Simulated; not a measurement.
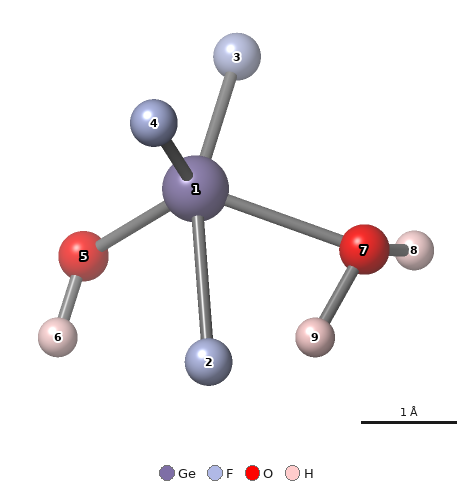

**Figure 1.** The input geometry (ball-and-stick view, seen at a tilt; atoms are numbered from 1 in the order of the input). Sticks mark near contacts.

## Molecular dynamics of GeH3O2F3 (part 1 of 3)

System: GeH3O2F3.
Method: RKS PBE0-D4/def2-SVP.

It belongs to a series of runs on one base structure; here: dynamics from the highest image of the converged band. Figures and captions count atoms from 1; the log counts them from 0 in places.

What the program printed
```
Engine: dft, aarch64-unknown-linux-gnu
Functional definition: PBE0
  parameter a = 0.25
  parameter kappa = 0.804
  parameter beta = 0.06672455060314922
  exchange = (1 - a)*pbe_x(kappa = kappa, mu = beta*pi^2/3) + a*exact_x
  correlation = pbe_c(beta = beta)
1201 factors; integrals over basis functions are off by at most 3.4e-4 eV
mean field evaluation 1: about -68770.2280 eV, gradient 7.4e1 eV
mean field evaluation 2: about -68760.4363 eV, gradient 1.1e2 eV
mean field evaluation 4: about -68778.9702 eV, gradient 3.2e0 eV
mean field evaluation 8: about -68779.0085 eV, gradient 1.1e-1 eV
mean field evaluation 16: about -68779.0085 eV, gradient 7.2e-5 eV
mean field -68779.00850394 eV, -2527.5819424333 hartree, gradient 7.2e-5 eV, S^2 0.000000; 0 other end points of the search recorded, 0 dependent functions left out
the calculation of the forces begins
reference -68779.00852624 eV, -2527.5819432529 hartree; 39, 39 occupied and 78, 78 virtual orbitals, 1201 factors
md step     0: t =     0.00 fs  T =   100.0 K  F+E_penalty+E_count = -68779.15013874 eV  E_kin = 0.090482 eV  conserved = -68779.05965674 eV  (27 SCF iters)
these checks for a lower state are left out or cut short: starts, cluster_reference, orbital_swaps, neighbouring_geometries, increment
1201 factors; integrals over basis functions are off by at most 3.4e-4 eV
mean field -68779.00800036 eV, -2527.5819239271 hartree, gradient 1.2e-5 eV, S^2 0.000000; 0 other end points of the search recorded, 0 dependent functions left out
the calculation of the forces begins
reference -68779.00802266 eV, -2527.5819247467 hartree; 39, 39 occupied and 78, 78 virtual orbitals, 1201 factors
md step     1: t =     0.50 fs  T =    99.5 K  F+E_penalty+E_count = -68779.14964903 eV  E_kin = 0.090000 eV  conserved = -68779.05964880 eV  (25 SCF iters)
[... from here on the SCF iterations and repeated set-up lines of each step are left out, up to the last step ...]
md step     2: t =     1.00 fs  T =    98.0 K  F+E_penalty+E_count = -68779.14829855 eV  E_kin = 0.088669 eV  conserved = -68779.05962941 eV  (25 SCF iters)
md step     3: t =     1.50 fs  T =    95.9 K  F+E_penalty+E_count = -68779.14638657 eV  E_kin = 0.086779 eV  conserved = -68779.05960791 eV  (25 SCF iters)
md step     4: t =     2.00 fs  T =    93.6 K  F+E_penalty+E_count = -68779.14424539 eV  E_kin = 0.084651 eV  conserved = -68779.05959428 eV  (24 SCF iters)
md step     5: t =     2.50 fs  T =    91.2 K  F+E_penalty+E_count = -68779.14208540 eV  E_kin = 0.082491 eV  conserved = -68779.05959419 eV  (24 SCF iters)
md step     6: t =     3.00 fs  T =    88.7 K  F+E_penalty+E_count = -68779.13990777 eV  E_kin = 0.080302 eV  conserved = -68779.05960616 eV  (24 SCF iters)
md step     7: t =     3.50 fs  T =    86.1 K  F+E_penalty+E_count = -68779.13752870 eV  E_kin = 0.077907 eV  conserved = -68779.05962218 eV  (24 SCF iters)
md step     8: t =     4.00 fs  T =    83.0 K  F+E_penalty+E_count = -68779.13470191 eV  E_kin = 0.075070 eV  conserved = -68779.05963219 eV  (24 SCF iters)
md step     9: t =     4.50 fs  T =    79.2 K  F+E_penalty+E_count = -68779.13127425 eV  E_kin = 0.071645 eV  conserved = -68779.05962918 eV  (24 SCF iters)
md step    10: t =     5.00 fs  T =    74.8 K  F+E_penalty+E_count = -68779.12729416 eV  E_kin = 0.067681 eV  conserved = -68779.05961278 eV  (23 SCF iters)
md step    11: t =     5.50 fs  T =    70.1 K  F+E_penalty+E_count = -68779.12301710 eV  E_kin = 0.063428 eV  conserved = -68779.05958959 eV  (24 SCF iters)
md step    12: t =     6.00 fs  T =    65.5 K  F+E_penalty+E_count = -68779.11880376 eV  E_kin = 0.059234 eV  conserved = -68779.05956977 eV  (24 SCF iters)
md step    13: t =     6.50 fs  T =    61.2 K  F+E_penalty+E_count = -68779.11496204 eV  E_kin = 0.055400 eV  conserved = -68779.05956198 eV  (23 SCF iters)
md step    14: t =     7.00 fs  T =    57.5 K  F+E_penalty+E_count = -68779.11161359 eV  E_kin = 0.052045 eV  conserved = -68779.05956875 eV  (24 SCF iters)
md step    15: t =     7.50 fs  T =    54.2 K  F+E_penalty+E_count = -68779.10865520 eV  E_kin = 0.049070 eV  conserved = -68779.05958506 eV  (24 SCF iters)
md step    16: t =     8.00 fs  T =    51.1 K  F+E_penalty+E_count = -68779.10583599 eV  E_kin = 0.046235 eV  conserved = -68779.05960103 eV  (23 SCF iters)
md step    17: t =     8.50 fs  T =    47.9 K  F+E_penalty+E_count = -68779.10291040 eV  E_kin = 0.043303 eV  conserved = -68779.05960712 eV  (24 SCF iters)
md step    18: t =     9.00 fs  T =    44.4 K  F+E_penalty+E_count = -68779.09978643 eV  E_kin = 0.040188 eV  conserved = -68779.05959883 eV  (23 SCF iters)
md step    19: t =     9.50 fs  T =    40.9 K  F+E_penalty+E_count = -68779.09659340 eV  E_kin = 0.037014 eV  conserved = -68779.05957937 eV  (24 SCF iters)
md step    20: t =    10.00 fs  T =    37.7 K  F+E_penalty+E_count = -68779.09363323 eV  E_kin = 0.034075 eV  conserved = -68779.05955776 eV  (24 SCF iters)
md step    21: t =    10.50 fs  T =    35.0 K  F+E_penalty+E_count = -68779.09124108 eV  E_kin = 0.031697 eV  conserved = -68779.05954428 eV  (21 SCF iters)
md step    22: t =    11.00 fs  T =    33.2 K  F+E_penalty+E_count = -68779.08962657 eV  E_kin = 0.030081 eV  conserved = -68779.05954519 eV  (28 SCF iters)
md step    23: t =    11.50 fs  T =    32.3 K  F+E_penalty+E_count = -68779.08877693 eV  E_kin = 0.029217 eV  conserved = -68779.05955954 eV  (21 SCF iters)
md step    24: t =    12.00 fs  T =    31.9 K  F+E_penalty+E_count = -68779.08847127 eV  E_kin = 0.028891 eV  conserved = -68779.05957978 eV  (23 SCF iters)
md step    25: t =    12.50 fs  T =    31.8 K  F+E_penalty+E_count = -68779.08839735 eV  E_kin = 0.028802 eV  conserved = -68779.05959561 eV  (24 SCF iters)
md step    26: t =    13.00 fs  T =    31.7 K  F+E_penalty+E_count = -68779.08830989 eV  E_kin = 0.028710 eV  conserved = -68779.05959940 eV  (24 SCF iters)
md step    27: t =    13.50 fs  T =    31.6 K  F+E_penalty+E_count = -68779.08814953 eV  E_kin = 0.028560 eV  conserved = -68779.05958992 eV  (24 SCF iters)
md step    28: t =    14.00 fs  T =    31.5 K  F+E_penalty+E_count = -68779.08806255 eV  E_kin = 0.028490 eV  conserved = -68779.05957287 eV  (24 SCF iters)
md step    29: t =    14.50 fs  T =    31.8 K  F+E_penalty+E_count = -68779.08831201 eV  E_kin = 0.028754 eV  conserved = -68779.05955813 eV  (24 SCF iters)
md step    30: t =    15.00 fs  T =    32.7 K  F+E_penalty+E_count = -68779.08912471 eV  E_kin = 0.029570 eV  conserved = -68779.05955464 eV  (24 SCF iters)
md step    31: t =    15.50 fs  T =    34.2 K  F+E_penalty+E_count = -68779.09055310 eV  E_kin = 0.030987 eV  conserved = -68779.05956568 eV  (24 SCF iters)
md step    32: t =    16.00 fs  T =    36.3 K  F+E_penalty+E_count = -68779.09242484 eV  E_kin = 0.032838 eV  conserved = -68779.05958702 eV  (24 SCF iters)
md step    33: t =    16.50 fs  T =    38.5 K  F+E_penalty+E_count = -68779.09440835 eV  E_kin = 0.034799 eV  conserved = -68779.05960904 eV  (23 SCF iters)
md step    34: t =    17.00 fs  T =    40.4 K  F+E_penalty+E_count = -68779.09616122 eV  E_kin = 0.036539 eV  conserved = -68779.05962175 eV  (23 SCF iters)
md step    35: t =    17.50 fs  T =    41.8 K  F+E_penalty+E_count = -68779.09748491 eV  E_kin = 0.037865 eV  conserved = -68779.05961991 eV  (24 SCF iters)
md step    36: t =    18.00 fs  T =    42.9 K  F+E_penalty+E_count = -68779.09840603 eV  E_kin = 0.038800 eV  conserved = -68779.05960558 eV  (24 SCF iters)
md step    37: t =    18.50 fs  T =    43.7 K  F+E_penalty+E_count = -68779.09914386 eV  E_kin = 0.039557 eV  conserved = -68779.05958726 eV  (24 SCF iters)
md step    38: t =    19.00 fs  T =    44.7 K  F+E_penalty+E_count = -68779.09998055 eV  E_kin = 0.040405 eV  conserved = -68779.05957518 eV  (24 SCF iters)
md step    39: t =    19.50 fs  T =    45.9 K  F+E_penalty+E_count = -68779.10110247 eV  E_kin = 0.041526 eV  conserved = -68779.05957627 eV  (24 SCF iters)
md step    40: t =    20.00 fs  T =    47.4 K  F+E_penalty+E_count = -68779.10249305 eV  E_kin = 0.042902 eV  conserved = -68779.05959055 eV  (24 SCF iters)
md step    41: t =    20.50 fs  T =    49.0 K  F+E_penalty+E_count = -68779.10393207 eV  E_kin = 0.044321 eV  conserved = -68779.05961118 eV  (24 SCF iters)
md step    42: t =    21.00 fs  T =    50.3 K  F+E_penalty+E_count = -68779.10510072 eV  E_kin = 0.045472 eV  conserved = -68779.05962825 eV  (24 SCF iters)
md step    43: t =    21.50 fs  T =    51.0 K  F+E_penalty+E_count = -68779.10573662 eV  E_kin = 0.046103 eV  conserved = -68779.05963333 eV  (24 SCF iters)
md step    44: t =    22.00 fs  T =    51.0 K  F+E_penalty+E_count = -68779.10576173 eV  E_kin = 0.046137 eV  conserved = -68779.05962428 eV  (24 SCF iters)
md step    45: t =    22.50 fs  T =    50.5 K  F+E_penalty+E_count = -68779.10531655 eV  E_kin = 0.045711 eV  conserved = -68779.05960599 eV  (23 SCF iters)
md step    46: t =    23.00 fs  T =    49.8 K  F+E_penalty+E_count = -68779.10468459 eV  E_kin = 0.045097 eV  conserved = -68779.05958803 eV  (27 SCF iters)
md step    47: t =    23.50 fs  T =    49.3 K  F+E_penalty+E_count = -68779.10414412 eV  E_kin = 0.044564 eV  conserved = -68779.05957979 eV  (23 SCF iters)
md step    48: t =    24.00 fs  T =    48.9 K  F+E_penalty+E_count = -68779.10382320 eV  E_kin = 0.044238 eV  conserved = -68779.05958549 eV  (24 SCF iters)
md step    49: t =    24.50 fs  T =    48.7 K  F+E_penalty+E_count = -68779.10363444 eV  E_kin = 0.044032 eV  conserved = -68779.05960208 eV  (24 SCF iters)
md step    50: t =    25.00 fs  T =    48.3 K  F+E_penalty+E_count = -68779.10332396 eV  E_kin = 0.043704 eV  conserved = -68779.05962030 eV  (24 SCF iters)
md step    51: t =    25.50 fs  T =    47.5 K  F+E_penalty+E_count = -68779.10261155 eV  E_kin = 0.042981 eV  conserved = -68779.05963015 eV  (24 SCF iters)
md step    52: t =    26.00 fs  T =    46.1 K  F+E_penalty+E_count = -68779.10134632 eV  E_kin = 0.041721 eV  conserved = -68779.05962570 eV  (24 SCF iters)
md step    53: t =    26.50 fs  T =    44.2 K  F+E_penalty+E_count = -68779.09959874 eV  E_kin = 0.039990 eV  conserved = -68779.05960843 eV  (23 SCF iters)
md step    54: t =    27.00 fs  T =    42.1 K  F+E_penalty+E_count = -68779.09763998 eV  E_kin = 0.038054 eV  conserved = -68779.05958581 eV  (23 SCF iters)
md step    55: t =    27.50 fs  T =    40.1 K  F+E_penalty+E_count = -68779.09582162 eV  E_kin = 0.036253 eV  conserved = -68779.05956845 eV  (24 SCF iters)
md step    56: t =    28.00 fs  T =    38.5 K  F+E_penalty+E_count = -68779.09441355 eV  E_kin = 0.034850 eV  conserved = -68779.05956393 eV  (24 SCF iters)
md step    57: t =    28.50 fs  T =    37.5 K  F+E_penalty+E_count = -68779.09348543 eV  E_kin = 0.033912 eV  conserved = -68779.05957359 eV  (24 SCF iters)
md step    58: t =    29.00 fs  T =    36.8 K  F+E_penalty+E_count = -68779.09288927 eV  E_kin = 0.033298 eV  conserved = -68779.05959125 eV  (24 SCF iters)
md step    59: t =    29.50 fs  T =    36.2 K  F+E_penalty+E_count = -68779.09235333 eV  E_kin = 0.032746 eV  conserved = -68779.05960696 eV  (24 SCF iters)
md step    60: t =    30.00 fs  T =    35.4 K  F+E_penalty+E_count = -68779.09163642 eV  E_kin = 0.032025 eV  conserved = -68779.05961171 eV  (24 SCF iters)
md step    61: t =    30.50 fs  T =    34.3 K  F+E_penalty+E_count = -68779.09066503 eV  E_kin = 0.031062 eV  conserved = -68779.05960259 eV  (23 SCF iters)
md step    62: t =    31.00 fs  T =    33.2 K  F+E_penalty+E_count = -68779.08958123 eV  E_kin = 0.029998 eV  conserved = -68779.05958370 eV  (24 SCF iters)
md step    63: t =    31.50 fs  T =    32.2 K  F+E_penalty+E_count = -68779.08867851 eV  E_kin = 0.029114 eV  conserved = -68779.05956449 eV  (23 SCF iters)
md step    64: t =    32.00 fs  T =    31.7 K  F+E_penalty+E_count = -68779.08825542 eV  E_kin = 0.028701 eV  conserved = -68779.05955472 eV  (23 SCF iters)
md step    65: t =    32.50 fs  T =    31.9 K  F+E_penalty+E_count = -68779.08846330 eV  E_kin = 0.028904 eV  conserved = -68779.05955974 eV  (24 SCF iters)
md step    66: t =    33.00 fs  T =    32.8 K  F+E_penalty+E_count = -68779.08922599 eV  E_kin = 0.029649 eV  conserved = -68779.05957691 eV  (24 SCF iters)
md step    67: t =    33.50 fs  T =    33.9 K  F+E_penalty+E_count = -68779.09027728 eV  E_kin = 0.030680 eV  conserved = -68779.05959773 eV  (24 SCF iters)
md step    68: t =    34.00 fs  T =    35.0 K  F+E_penalty+E_count = -68779.09129431 eV  E_kin = 0.031683 eV  conserved = -68779.05961171 eV  (24 SCF iters)
md step    69: t =    34.50 fs  T =    35.9 K  F+E_penalty+E_count = -68779.09205931 eV  E_kin = 0.032447 eV  conserved = -68779.05961207 eV  (29 SCF iters)
md step    70: t =    35.00 fs  T =    36.4 K  F+E_penalty+E_count = -68779.09256507 eV  E_kin = 0.032966 eV  conserved = -68779.05959908 eV  (23 SCF iters)
md step    71: t =    35.50 fs  T =    36.9 K  F+E_penalty+E_count = -68779.09301078 eV  E_kin = 0.033431 eV  conserved = -68779.05957994 eV  (24 SCF iters)
md step    72: t =    36.00 fs  T =    37.7 K  F+E_penalty+E_count = -68779.09369090 eV  E_kin = 0.034126 eV  conserved = -68779.05956486 eV  (24 SCF iters)
md step    73: t =    36.50 fs  T =    39.0 K  F+E_penalty+E_count = -68779.09483495 eV  E_kin = 0.035272 eV  conserved = -68779.05956251 eV  (24 SCF iters)
md step    74: t =    37.00 fs  T =    40.8 K  F+E_penalty+E_count = -68779.09647802 eV  E_kin = 0.036903 eV  conserved = -68779.05957462 eV  (23 SCF iters)
md step    75: t =    37.50 fs  T =    42.9 K  F+E_penalty+E_count = -68779.09843196 eV  E_kin = 0.038836 eV  conserved = -68779.05959571 eV  (23 SCF iters)
md step    76: t =    38.00 fs  T =    45.0 K  F+E_penalty+E_count = -68779.10036961 eV  E_kin = 0.040754 eV  conserved = -68779.05961571 eV  (24 SCF iters)
md step    77: t =    38.50 fs  T =    46.8 K  F+E_penalty+E_count = -68779.10197980 eV  E_kin = 0.042354 eV  conserved = -68779.05962536 eV  (24 SCF iters)
md step    78: t =    39.00 fs  T =    48.1 K  F+E_penalty+E_count = -68779.10311233 eV  E_kin = 0.043492 eV  conserved = -68779.05962055 eV  (24 SCF iters)
md step    79: t =    39.50 fs  T =    48.9 K  F+E_penalty+E_count = -68779.10384039 eV  E_kin = 0.044236 eV  conserved = -68779.05960475 eV  (24 SCF iters)
md step    80: t =    40.00 fs  T =    49.5 K  F+E_penalty+E_count = -68779.10440729 eV  E_kin = 0.044820 eV  conserved = -68779.05958703 eV  (23 SCF iters)
md step    81: t =    40.50 fs  T =    50.3 K  F+E_penalty+E_count = -68779.10508567 eV  E_kin = 0.045508 eV  conserved = -68779.05957744 eV  (24 SCF iters)
md step    82: t =    41.00 fs  T =    51.3 K  F+E_penalty+E_count = -68779.10602172 eV  E_kin = 0.046440 eV  conserved = -68779.05958177 eV  (24 SCF iters)
md step    83: t =    41.50 fs  T =    52.6 K  F+E_penalty+E_count = -68779.10714684 eV  E_kin = 0.047549 eV  conserved = -68779.05959829 eV  (24 SCF iters)
md step    84: t =    42.00 fs  T =    53.7 K  F+E_penalty+E_count = -68779.10820441 eV  E_kin = 0.048586 eV  conserved = -68779.05961871 eV  (24 SCF iters)
md step    85: t =    42.50 fs  T =    54.4 K  F+E_penalty+E_count = -68779.10887786 eV  E_kin = 0.049245 eV  conserved = -68779.05963249 eV  (24 SCF iters)
md step    86: t =    43.00 fs  T =    54.5 K  F+E_penalty+E_count = -68779.10895300 eV  E_kin = 0.049321 eV  conserved = -68779.05963243 eV  (23 SCF iters)
md step    87: t =    43.50 fs  T =    53.9 K  F+E_penalty+E_count = -68779.10842994 eV  E_kin = 0.048812 eV  conserved = -68779.05961829 eV  (24 SCF iters)
md step    88: t =    44.00 fs  T =    53.0 K  F+E_penalty+E_count = -68779.10752726 eV  E_kin = 0.047931 eV  conserved = -68779.05959673 eV  (24 SCF iters)
md step    89: t =    44.50 fs  T =    51.9 K  F+E_penalty+E_count = -68779.10657731 eV  E_kin = 0.046999 eV  conserved = -68779.05957835 eV  (24 SCF iters)
md step    90: t =    45.00 fs  T =    51.2 K  F+E_penalty+E_count = -68779.10586441 eV  E_kin = 0.046293 eV  conserved = -68779.05957179 eV  (24 SCF iters)
md step    91: t =    45.50 fs  T =    50.7 K  F+E_penalty+E_count = -68779.10549009 eV  E_kin = 0.045910 eV  conserved = -68779.05957964 eV  (24 SCF iters)
md step    92: t =    46.00 fs  T =    50.5 K  F+E_penalty+E_count = -68779.10533307 eV  E_kin = 0.045736 eV  conserved = -68779.05959705 eV  (24 SCF iters)
md step    93: t =    46.50 fs  T =    50.3 K  F+E_penalty+E_count = -68779.10512431 eV  E_kin = 0.045510 eV  conserved = -68779.05961429 eV  (24 SCF iters)
md step    94: t =    47.00 fs  T =    49.7 K  F+E_penalty+E_count = -68779.10459739 eV  E_kin = 0.044976 eV  conserved = -68779.05962177 eV  (28 SCF iters)
md step    95: t =    47.50 fs  T =    48.7 K  F+E_penalty+E_count = -68779.10363677 eV  E_kin = 0.044022 eV  conserved = -68779.05961499 eV  (25 SCF iters)
md step    96: t =    48.00 fs  T =    47.2 K  F+E_penalty+E_count = -68779.10234793 eV  E_kin = 0.042751 eV  conserved = -68779.05959672 eV  (25 SCF iters)
```

Timing: the PBE0-D4/def2-SVP dynamics run behind this (9 atoms in its input) took 5.7 min of wall time on 4 threads of Arm Neoverse V2, with a peak memory of 0.31 GiB. Command: `dft run input.yaml --threads 4 --pin off --max-ram 5120MiB --backend cpu --events-out ev --progress --plain --runs-dir out`. The host was shared, so the time is rough. The program was a development build.
